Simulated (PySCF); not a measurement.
# C₂H₅BrS₂Si: NMR shifts and electronic excitations at several levels of theory

How much do the NMR shifts and electronic excitations of C₂H₅BrS₂Si (`Br[SiH]1SCCS1`) depend on the level of theory, and what does each level cost?

The runs use PySCF 2.14.0, with density-fitted response routines of our own; the level of theory stands in each step. All values are computed, except where a source is named. Atoms are numbered from 0 throughout.

### Step 1. The molecule as given

11 atoms, charge 0, multiplicity 1; geometry from: GFN2-xTB. The atoms were then displaced at random by about 0.01 Å, so the start is not that level's minimum.

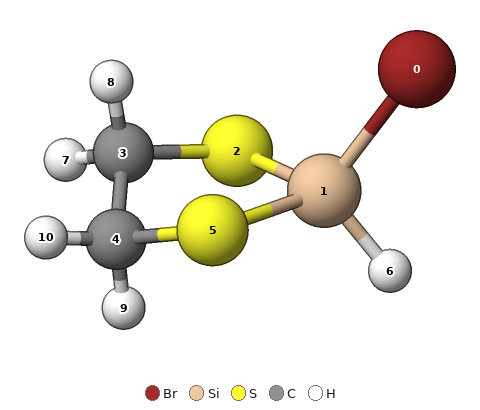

As it starts; bromine red, silicon light orange, sulfur yellow, carbon grey, hydrogen white, atoms numbered.

### Step 2. Geometry optimisation at PBE0-D3(BJ)/def2-SVP

Job settings and geometry (Å):

```
{"job": {"xc": "PBE0", "basis": "def2-SVP", "d3": "d3bj", "grid": 1, "shake": 0.01, "kind": "geom"}, "charge": 0, "multiplicity": 1}
Br     3.304340    -0.001750     1.330360
Si     1.727360    -0.053600    -0.248010
S      0.395350     1.635990    -0.231940
C     -0.999180     0.708600     0.383050
C     -1.122000    -0.663310    -0.268770
S      0.360330    -1.647730     0.106700
H      2.410140    -0.147540    -1.524160
H     -1.891050     1.311690     0.129610
H     -0.952420     0.631920     1.490690
H     -1.220550    -0.580440    -1.331600
H     -1.974190    -1.219660     0.148400
```

On the command line:

```
OMP_NUM_THREADS=1 python probes_run.py task.json out
```

One launch serves the whole session: the jobs run in the order shown.

Standard output:

```text
step   0  E = -3737.87582636  max force = 0.025049
step   1  E = -3737.87846172  max force = 0.005950
step   2  E = -3737.87879507  max force = 0.001798
step   3  E = -3737.87891973  max force = 0.002345
step   4  E = -3737.87895409  max force = 0.002639
step   5  E = -3737.87898206  max force = 0.001614
step   6  E = -3737.87902109  max force = 0.000651
step   7  E = -3737.87903551  max force = 0.000966
step   8  E = -3737.87904047  max force = 0.000700
step   9  E = -3737.87904648  max force = 0.000688
step  10  E = -3737.87905121  max force = 0.000554
step  11  E = -3737.87905320  max force = 0.000779
step  12  E = -3737.87905562  max force = 0.000406
optimisation converged
```

Wall time 2 min (1 thread of Arm Neoverse V2, shared host); peak memory 0.59 GiB.

Along the way:

```tsv
step	energy from step 0 (eV)	largest force component (eV/Å)
0	0.0000	1.2881
1	-0.0717	0.3060
2	-0.0808	0.0925
3	-0.0842	0.1206
4	-0.0851	0.1357
5	-0.0859	0.0830
6	-0.0869	0.0335
7	-0.0873	0.0497
8	-0.0875	0.0360
9	-0.0876	0.0354
10	-0.0878	0.0285
11	-0.0878	0.0401
12	-0.0879	0.0209
```

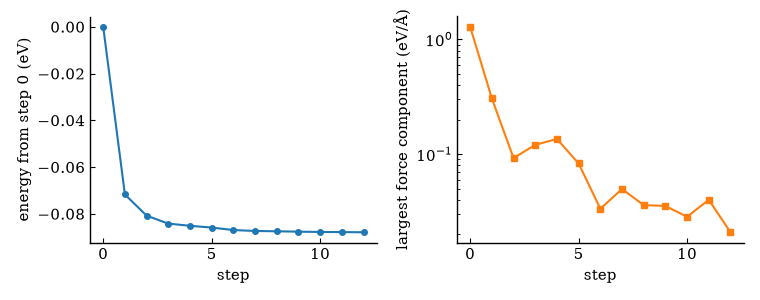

Energy and force, step by step.

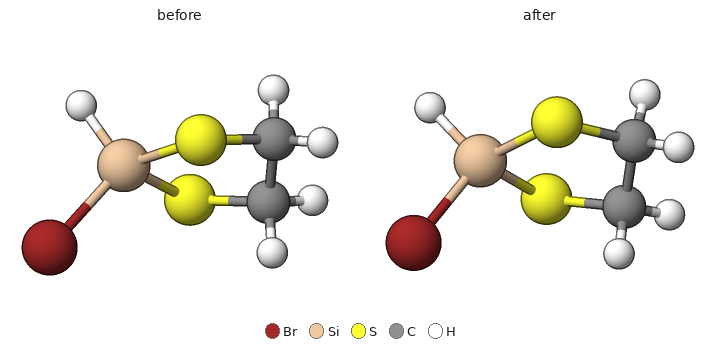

Before and after, at one scale.

Close pairs (by a distance rule), those that changed most:

```tsv
bond	before (Å)	after (Å)	change (Å)
S2–C3	1.784	1.833	+0.049
Si1–H6	1.450	1.484	+0.034
C4–H9	1.071	1.100	+0.029
Si1–S2	2.152	2.133	-0.018
C4–S5	1.819	1.834	+0.015
C3–H8	1.111	1.101	-0.011
Si1–S5	2.130	2.140	+0.010
C3–C4	1.524	1.514	-0.010
```

The final coordinates are the input of the step that follows.

```tsv
at the end point	value
point group (found at 0.08 Å tolerance)	C1
rotational constants (GHz, main isotopes)	2.119, 0.805, 0.659
dipole moment (D)	2.61
```

### Step 3. Shielding tensors: PBE0/6-31G*

Job settings and geometry (Å):

```
{"job": {"kind": "nmr", "xc": "PBE0", "basis": "6-31G*", "pop": true}, "charge": 0, "multiplicity": 1}
Br     3.251701    -0.711448     1.056392
Si     1.795947    -0.568732    -0.628038
S      0.474062     1.102033    -0.522420
C     -0.890259     0.134426     0.228257
C     -1.102603    -1.167394    -0.514388
S      0.413316    -2.199481    -0.532328
H      2.624877    -0.496988    -1.856717
H     -1.785381     0.771439     0.159974
H     -0.670266    -0.044275     1.291652
H     -1.421086    -0.980141    -1.550457
H     -1.870843    -1.777951    -0.014251
```

Method: GIAO PBE0/6-31G* NMR shielding, non-relativistic, gas phase.

Standard output:

```text
coarse grid: 49096 points
cycle   1  E = -3738.1759384136  dE = -3.731e-01  |g| = 3.043e-01  |ddm| = 3.425e+00
cycle   2  E = -3738.1696924622  dE =  6.246e-03  |g| = 3.397e-01  |ddm| = 1.046e+00
cycle   3  E = -3738.2078980543  dE = -3.821e-02  |g| = 5.200e-02  |ddm| = 5.912e-01
cycle   4  E = -3738.2086231359  dE = -7.251e-04  |g| = 1.139e-02  |ddm| = 8.761e-02
cycle   5  E = -3738.2086589375  dE = -3.580e-05  |g| = 5.447e-03  |ddm| = 2.393e-02
cycle   6  E = -3738.2086667285  dE = -7.791e-06  |g| = 1.432e-03  |ddm| = 7.337e-03
final grid: 97768 points
cycle   7  E = -3738.2087131849  dE =  4.558e-07  |g| = 1.976e-03  |ddm| = 3.596e-03
cycle   8  E = -3738.2087120140  dE =  1.171e-06  |g| = 2.851e-03  |ddm| = 5.112e-03
cycle   9  E = -3738.2087142183  dE = -2.204e-06  |g| = 1.248e-04  |ddm| = 3.085e-03
cycle  10  E = -3738.2087142218  dE = -3.501e-09  |g| = 1.452e-05  |ddm| = 1.667e-04
cycle  11  E = -3738.2087142219  dE = -7.094e-11  |g| = 3.861e-06  |ddm| = 2.811e-05
converged SCF energy = -3738.2087142219

GIAO shielding tensors (ppm)
atom      isotropic    diamagn.    paramagn.     s11        s22        s33       span
  0 Br    2473.906    3122.465    -648.559   2253.007   2387.235   2781.476    528.469
  1 Si     338.839     877.538    -538.700    278.608    355.677    382.231    103.623
  2 S      589.958    1057.007    -467.049    500.755    588.410    680.708    179.953
  3 C      158.009     250.760     -92.751    127.343    167.575    179.109     51.766
  4 C      154.779     249.319     -94.540    119.514    167.371    177.452     57.937
  5 S      597.044    1056.241    -459.198    480.487    573.582    737.062    256.574
  6 H       25.482      26.569      -1.087     20.491     23.920     32.036     11.545
  7 H       29.037      30.179      -1.142     22.509     26.949     37.652     15.143
  8 H       29.266      30.759      -1.494     24.279     27.204     36.314     12.035
  9 H       29.342      29.751      -0.409     23.337     27.233     37.456     14.119
 10 H       28.928      29.325      -0.397     22.387     26.888     37.509     15.121
```

Wall time 14 s (1 thread of Arm Neoverse V2, shared host); peak memory 0.77 GiB.

Shifts follow as δ = σ(reference) − σ, with reference shieldings (ppm) from runs at the same level and on the same kind of geometry: ¹H TMS 31.96, ¹³C TMS 194.1, ²⁹Si TMS 418.1, ³³S CS2 546, ⁷⁹Br HBr 2580. The references are single molecules in the gas phase. Atoms listed in one row are averaged.

```tsv
atoms	environment	σ (ppm)	δ (ppm)
C3, C4	sp3 CH2 bonded to S	156.4	37.7
H6	hydrogen on a silicon bonded to Br, 2 S, in a 5-membered ring	25.48	6.48
H8, H10	hydrogen on an sp3 CH2 bonded to S	29.10	2.87
H7, H9	hydrogen on an sp3 CH2 bonded to S	29.19	2.77
Br0	bromine bonded to Si	2474	107
Si1	silicon bonded to Br, 2 S, H, in a 5-membered ring	338.8	79.3
S2, S5	sulfur bonded to C, Si, in a 5-membered ring	594	-48
```

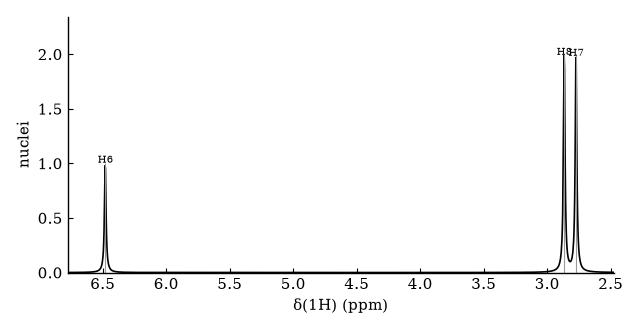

¹H lines at the computed shifts, without couplings. Lines are broadened to a width of 0.01 ppm (Lorentzian).

The run also stored atomic charges by several schemes (e):

```tsv
atoms	Mulliken	IAO	Hirshfeld	ESP fit
Br0	-0.20	-0.26	-0.13	-0.13
Si1	0.41	0.65	0.26	0.26
S2, S5	-0.06	-0.16	-0.10	-0.17
C3, C4	-0.51	-0.33	-0.04	-0.30
```

Hirshfeld charges:

```tsv
atom	value (e)
Br0	-0.13
Si1	0.26
S2	-0.10
C3	-0.04
C4	-0.04
S5	-0.11
H6	-0.05
H7	0.06
H8	0.05
H9	0.05
H10	0.06
```

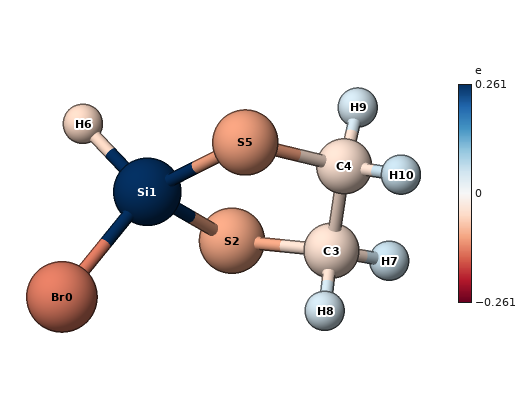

Hirshfeld charges, as colours on the atoms.

Mayer bond orders: Br0–Si1 1.01, Si1–S2 1.03, S2–C3 0.97, C3–C4 0.98, C4–S5 0.98, S5–Si1 1.03.

Ring of atoms Si1, S2, C3, C4, S5: NICS(0) -9.1, NICS(1) -5.1, NICS(1)zz -3.1 ppm (means of both faces).

### Step 4. Nuclear shieldings: PBE0/def2-SVP

The job, as its differences from that of step 3:

```diff
@@ -1,2 +1,2 @@
-{"job": {"kind": "nmr", "xc": "PBE0", "basis": "6-31G*", "pop": true}, "charge": 0, "multiplicity": 1}
+{"job": {"kind": "nmr", "xc": "PBE0", "basis": "def2-SVP", "pop": true}, "charge": 0, "multiplicity": 1}
 Br     3.251701    -0.711448     1.056392
```

With the program's defaults for keys left out, this is: GIAO PBE0/def2-SVP NMR shielding, non-relativistic, gas phase.

Standard output:

```text
coarse grid: 49096 points
cycle   1  E = -3737.8357112191  dE = -4.421e-01  |g| = 2.952e-01  |ddm| = 3.595e+00
cycle   2  E = -3737.8279376720  dE =  7.774e-03  |g| = 3.371e-01  |ddm| = 9.550e-01
cycle   3  E = -3737.8637081569  dE = -3.577e-02  |g| = 5.320e-02  |ddm| = 5.390e-01
cycle   4  E = -3737.8644748527  dE = -7.667e-04  |g| = 1.139e-02  |ddm| = 9.128e-02
cycle   5  E = -3737.8645092368  dE = -3.438e-05  |g| = 4.876e-03  |ddm| = 2.455e-02
cycle   6  E = -3737.8645155012  dE = -6.264e-06  |g| = 1.451e-03  |ddm| = 7.048e-03
final grid: 97768 points
cycle   7  E = -3737.8645171309  dE =  5.707e-07  |g| = 2.073e-03  |ddm| = 4.063e-03
cycle   8  E = -3737.8645156304  dE =  1.501e-06  |g| = 3.108e-03  |ddm| = 5.377e-03
cycle   9  E = -3737.8645182896  dE = -2.659e-06  |g| = 1.029e-04  |ddm| = 3.333e-03
cycle  10  E = -3737.8645182921  dE = -2.476e-09  |g| = 1.514e-05  |ddm| = 1.581e-04
cycle  11  E = -3737.8645182921  dE = -6.730e-11  |g| = 3.911e-06  |ddm| = 2.571e-05
converged SCF energy = -3737.8645182921

GIAO shielding tensors (ppm)
atom      isotropic    diamagn.    paramagn.     s11        s22        s33       span
  0 Br    2457.655    3122.779    -665.124   2253.451   2353.795   2765.718    512.266
  1 Si     353.560     878.096    -524.536    293.579    371.506    395.596    102.017
  2 S      617.691    1056.622    -438.931    536.550    619.663    696.859    160.309
  3 C      156.806     247.500     -90.695    124.940    168.788    176.689     51.748
  4 C      153.679     246.415     -92.736    117.301    169.131    174.604     57.302
  5 S      620.652    1055.134    -434.482    507.954    612.161    741.841    233.887
  6 H       24.698      26.333      -1.635     19.484     23.091     31.519     12.035
  7 H       28.622      30.033      -1.411     21.977     26.582     37.306     15.329
  8 H       28.789      31.137      -2.347     23.829     26.537     36.002     12.173
  9 H       28.920      29.801      -0.881     22.915     26.751     37.095     14.180
 10 H       28.507      28.883      -0.376     21.877     26.520     37.126     15.249
```

Wall time 15 s (1 thread of Arm Neoverse V2, shared host); peak memory 0.83 GiB.

Key values: δ C3 38.5, Br0 153, Si1 53.6, S2 -52, H6 6.64, H8 2.69 ppm (means over like atoms).

### Step 5. NMR shieldings: PBE0/def2-TZVP

The job, as its differences from that of step 4:

```diff
@@ -1,2 +1,2 @@
-{"job": {"kind": "nmr", "xc": "PBE0", "basis": "def2-SVP", "pop": true}, "charge": 0, "multiplicity": 1}
+{"job": {"kind": "nmr", "xc": "PBE0", "basis": "def2-TZVP", "pop": true}, "charge": 0, "multiplicity": 1}
 Br     3.251701    -0.711448     1.056392
```

With the program's defaults for keys left out, this is: GIAO PBE0/def2-TZVP NMR shielding, non-relativistic, gas phase.

Standard output:

```text
coarse grid: 49096 points
cycle   1  E = -3738.6145429739  dE = -4.131e-01  |g| = 3.818e-01  |ddm| = 2.776e+00
cycle   2  E = -3738.6146992359  dE = -1.563e-04  |g| = 3.376e-01  |ddm| = 6.412e-01
cycle   3  E = -3738.6397412645  dE = -2.504e-02  |g| = 9.918e-02  |ddm| = 3.603e-01
cycle   4  E = -3738.6422664059  dE = -2.525e-03  |g| = 2.178e-02  |ddm| = 1.042e-01
cycle   5  E = -3738.6423830534  dE = -1.166e-04  |g| = 6.854e-03  |ddm| = 2.600e-02
cycle   6  E = -3738.6423942000  dE = -1.115e-05  |g| = 2.003e-03  |ddm| = 7.871e-03
cycle   7  E = -3738.6423951408  dE = -9.408e-07  |g| = 6.533e-04  |ddm| = 1.665e-03
final grid: 97768 points
cycle   8  E = -3738.6424293589  dE =  4.361e-08  |g| = 9.617e-04  |ddm| = 3.152e-03
cycle   9  E = -3738.6424290066  dE =  3.522e-07  |g| = 1.495e-03  |ddm| = 1.850e-03
cycle  10  E = -3738.6424296086  dE = -6.019e-07  |g| = 8.649e-05  |ddm| = 1.074e-03
cycle  11  E = -3738.6424296105  dE = -1.904e-09  |g| = 1.040e-05  |ddm| = 9.110e-05
cycle  12  E = -3738.6424296105  dE = -3.638e-12  |g| = 5.097e-06  |ddm| = 1.300e-05
converged SCF energy = -3738.6424296105

GIAO shielding tensors (ppm)
atom      isotropic    diamagn.    paramagn.     s11        s22        s33       span
  0 Br    2401.743    3123.720    -721.978   2168.028   2267.105   2770.094    602.066
  1 Si     288.838     877.322    -588.484    229.812    304.800    331.903    102.091
  2 S      529.761    1056.000    -526.239    439.091    521.250    628.942    189.851
  3 C      146.386     244.797     -98.412    115.320    156.374    167.463     52.143
  4 C      142.512     243.435    -100.923    106.020    156.321    165.195     59.175
  5 S      535.580    1054.584    -519.004    419.604    505.537    681.599    261.994
  6 H       24.573      26.803      -2.230     19.589     23.230     30.900     11.311
  7 H       28.392      29.520      -1.129     22.053     26.562     36.560     14.507
  8 H       28.525      30.966      -2.441     23.683     26.508     35.385     11.701
  9 H       28.632      29.321      -0.689     22.696     26.631     36.569     13.873
 10 H       28.245      28.562      -0.316     21.855     26.514     36.368     14.513
```

Run time: 40 s. Hardware: 1 thread of Arm Neoverse V2, shared host; peak memory 1.1 GiB.

Key values: δ C3 42.2, Br0 204, Si1 42.7, S2 -41, H6 6.91, H8 3.10 ppm (means over like atoms).

### Step 6. Nuclear shieldings: PBE0/cc-pVDZ

The job, as its differences from that of step 5:

```diff
@@ -1,2 +1,2 @@
-{"job": {"kind": "nmr", "xc": "PBE0", "basis": "def2-TZVP", "pop": true}, "charge": 0, "multiplicity": 1}
+{"job": {"kind": "nmr", "xc": "PBE0", "basis": "cc-pVDZ", "pop": true}, "charge": 0, "multiplicity": 1}
 Br     3.251701    -0.711448     1.056392
```

Level: GIAO PBE0/cc-pVDZ NMR shielding, non-relativistic, gas phase.

Standard output:

```text
coarse grid: 49096 points
cycle   1  E = -3738.5241542467  dE = -3.294e-01  |g| = 2.916e-01  |ddm| = 5.891e+00
cycle   2  E = -3738.5162744384  dE =  7.880e-03  |g| = 3.394e-01  |ddm| = 1.797e+00
cycle   3  E = -3738.5529867388  dE = -3.671e-02  |g| = 4.840e-02  |ddm| = 9.451e-01
cycle   4  E = -3738.5537195833  dE = -7.328e-04  |g| = 1.374e-02  |ddm| = 1.306e-01
cycle   5  E = -3738.5537755071  dE = -5.592e-05  |g| = 4.642e-03  |ddm| = 3.642e-02
cycle   6  E = -3738.5537809550  dE = -5.448e-06  |g| = 1.278e-03  |ddm| = 1.008e-02
final grid: 97768 points
cycle   7  E = -3738.5538102311  dE =  5.543e-07  |g| = 1.961e-03  |ddm| = 5.373e-03
cycle   8  E = -3738.5538087507  dE =  1.480e-06  |g| = 3.022e-03  |ddm| = 7.537e-03
cycle   9  E = -3738.5538113025  dE = -2.552e-06  |g| = 7.189e-05  |ddm| = 4.604e-03
cycle  10  E = -3738.5538113041  dE = -1.564e-09  |g| = 1.208e-05  |ddm| = 1.869e-04
cycle  11  E = -3738.5538113041  dE = -6.003e-11  |g| = 3.907e-06  |ddm| = 3.458e-05
converged SCF energy = -3738.5538113041

GIAO shielding tensors (ppm)
atom      isotropic    diamagn.    paramagn.     s11        s22        s33       span
  0 Br    2466.982    3121.421    -654.439   2255.130   2361.681   2784.134    529.004
  1 Si     364.860     880.342    -515.482    308.659    381.105    404.815     96.156
  2 S      603.741    1058.227    -454.487    521.948    600.060    689.215    167.267
  3 C      156.934     247.601     -90.667    124.633    168.618    177.551     52.918
  4 C      153.636     246.611     -92.975    116.542    168.785    175.582     59.040
  5 S      608.039    1057.028    -448.990    495.452    593.153    735.511    240.060
  6 H       24.685      26.684      -1.999     19.441     22.988     31.627     12.186
  7 H       28.385      30.079      -1.694     21.861     26.433     36.861     14.999
  8 H       28.565      31.258      -2.693     23.692     26.264     35.740     12.047
  9 H       28.706      29.829      -1.123     22.760     26.517     36.841     14.081
 10 H       28.233      28.910      -0.678     21.687     26.363     36.648     14.961
```

Run time: 16 s. Hardware: 1 thread of Arm Neoverse V2, shared host; peak memory 0.85 GiB.

In short: δ C3 41.5, Br0 160, Si1 53.7, S2 -57, H6 6.60, H8 2.89 ppm (means over like atoms).

### Step 7. Shielding tensors: PBE0/cc-pVTZ

The job, as its differences from that of step 6:

```diff
@@ -1,2 +1,2 @@
-{"job": {"kind": "nmr", "xc": "PBE0", "basis": "cc-pVDZ", "pop": true}, "charge": 0, "multiplicity": 1}
+{"job": {"kind": "nmr", "xc": "PBE0", "basis": "cc-pVTZ", "pop": true}, "charge": 0, "multiplicity": 1}
 Br     3.251701    -0.711448     1.056392
```

Level: GIAO PBE0/cc-pVTZ NMR shielding, non-relativistic, gas phase.

Standard output:

```text
coarse grid: 49096 points
cycle   1  E = -3738.6707568673  dE = -3.868e-01  |g| = 3.300e-01  |ddm| = 6.129e+00
cycle   2  E = -3738.6691657118  dE =  1.591e-03  |g| = 3.206e-01  |ddm| = 1.221e+00
cycle   3  E = -3738.6960459505  dE = -2.688e-02  |g| = 8.234e-02  |ddm| = 6.290e-01
cycle   4  E = -3738.6978758478  dE = -1.830e-03  |g| = 2.061e-02  |ddm| = 1.498e-01
cycle   5  E = -3738.6979935591  dE = -1.177e-04  |g| = 6.077e-03  |ddm| = 3.836e-02
cycle   6  E = -3738.6980026123  dE = -9.053e-06  |g| = 2.055e-03  |ddm| = 1.191e-02
final grid: 97768 points
cycle   7  E = -3738.6980093365  dE =  1.136e-06  |g| = 2.997e-03  |ddm| = 8.284e-03
cycle   8  E = -3738.6980060221  dE =  3.314e-06  |g| = 4.631e-03  |ddm| = 1.021e-02
cycle   9  E = -3738.6980116223  dE = -5.600e-06  |g| = 2.180e-04  |ddm| = 6.234e-03
cycle  10  E = -3738.6980116354  dE = -1.309e-08  |g| = 3.216e-05  |ddm| = 3.223e-04
cycle  11  E = -3738.6980116357  dE = -2.756e-10  |g| = 7.503e-06  |ddm| = 6.143e-05
converged SCF energy = -3738.6980116357

GIAO shielding tensors (ppm)
atom      isotropic    diamagn.    paramagn.     s11        s22        s33       span
  0 Br    2421.637    3122.329    -700.692   2191.204   2297.302   2776.404    585.200
  1 Si     318.060     882.801    -564.741    261.381    332.391    360.410     99.029
  2 S      569.726    1057.672    -487.946    487.855    561.406    659.916    172.061
  3 C      147.081     244.534     -97.454    116.134    157.300    167.808     51.673
  4 C      143.361     243.200     -99.839    107.376    157.012    165.695     58.320
  5 S      574.353    1056.150    -481.797    463.913    550.915    708.232    244.319
  6 H       24.536      26.608      -2.071     19.483     23.102     31.024     11.541
  7 H       28.153      30.038      -1.886     21.719     26.251     36.488     14.769
  8 H       28.327      31.065      -2.738     23.402     26.235     35.343     11.940
  9 H       28.443      29.511      -1.068     22.442     26.368     36.519     14.077
 10 H       28.005      28.998      -0.993     21.522     26.211     36.281     14.759
```

Run time: 47 s. Hardware: 1 thread of Arm Neoverse V2, shared host; peak memory 1.2 GiB.

In short: δ C3 42.1, Br0 197, Si1 41.9, S2 -47, H6 6.75, H8 3.13 ppm (means over like atoms).

### Step 8. Nuclear shieldings: PBE0/aug-cc-pVDZ

The job, as its differences from that of step 7:

```diff
@@ -1,2 +1,2 @@
-{"job": {"kind": "nmr", "xc": "PBE0", "basis": "cc-pVTZ", "pop": true}, "charge": 0, "multiplicity": 1}
+{"job": {"kind": "nmr", "xc": "PBE0", "basis": "aug-cc-pVDZ", "pop": true}, "charge": 0, "multiplicity": 1}
 Br     3.251701    -0.711448     1.056392
```

With the program's defaults for keys left out, this is: GIAO PBE0/aug-cc-pVDZ NMR shielding, non-relativistic, gas phase.

Standard output:

```text
coarse grid: 49096 points
cycle   1  E = -3738.5404590984  dE = -3.377e-01  |g| = 2.791e-01  |ddm| = 6.831e+00
cycle   2  E = -3738.5350337891  dE =  5.425e-03  |g| = 3.180e-01  |ddm| = 1.669e+00
cycle   3  E = -3738.5667593081  dE = -3.173e-02  |g| = 5.084e-02  |ddm| = 8.549e-01
cycle   4  E = -3738.5675633212  dE = -8.040e-04  |g| = 1.673e-02  |ddm| = 1.430e-01
cycle   5  E = -3738.5676505901  dE = -8.727e-05  |g| = 4.616e-03  |ddm| = 4.503e-02
cycle   6  E = -3738.5676558775  dE = -5.287e-06  |g| = 1.518e-03  |ddm| = 1.226e-02
final grid: 97768 points
cycle   7  E = -3738.5676887739  dE =  7.940e-07  |g| = 2.348e-03  |ddm| = 1.106e-02
cycle   8  E = -3738.5676864953  dE =  2.279e-06  |g| = 3.688e-03  |ddm| = 1.113e-02
cycle   9  E = -3738.5676903006  dE = -3.805e-06  |g| = 1.031e-04  |ddm| = 6.696e-03
cycle  10  E = -3738.5676903040  dE = -3.383e-09  |g| = 1.623e-05  |ddm| = 2.727e-04
cycle  11  E = -3738.5676903041  dE = -8.185e-11  |g| = 5.634e-06  |ddm| = 4.790e-05
converged SCF energy = -3738.5676903041

GIAO shielding tensors (ppm)
atom      isotropic    diamagn.    paramagn.     s11        s22        s33       span
  0 Br    2439.973    3122.542    -682.569   2216.095   2300.925   2802.899    586.804
  1 Si     374.981     883.935    -508.954    317.338    392.421    415.183     97.845
  2 S      592.050    1050.885    -458.835    516.248    591.222    668.679    152.431
  3 C      154.493     227.814     -73.321    123.660    166.143    173.678     50.018
  4 C      151.183     223.633     -72.449    115.133    166.122    172.295     57.162
  5 S      595.627    1051.380    -455.753    490.569    579.266    717.045    226.476
  6 H       24.399      21.911       2.488     19.291     22.875     31.032     11.741
  7 H       28.176      31.243      -3.068     21.763     26.340     36.424     14.661
  8 H       28.362      31.929      -3.566     23.404     26.249     35.433     12.029
  9 H       28.444      31.443      -2.998     22.405     26.356     36.571     14.166
 10 H       28.016      30.900      -2.884     21.530     26.288     36.229     14.699
```

Wall time 30 s (1 thread of Arm Neoverse V2, shared host); peak memory 1 GiB.

This run: δ C3 42.3, Br0 204, Si1 41.7, S2 -36, H6 7.00, H8 3.21 ppm (means over like atoms).

(Continued in part 2 of 2.)
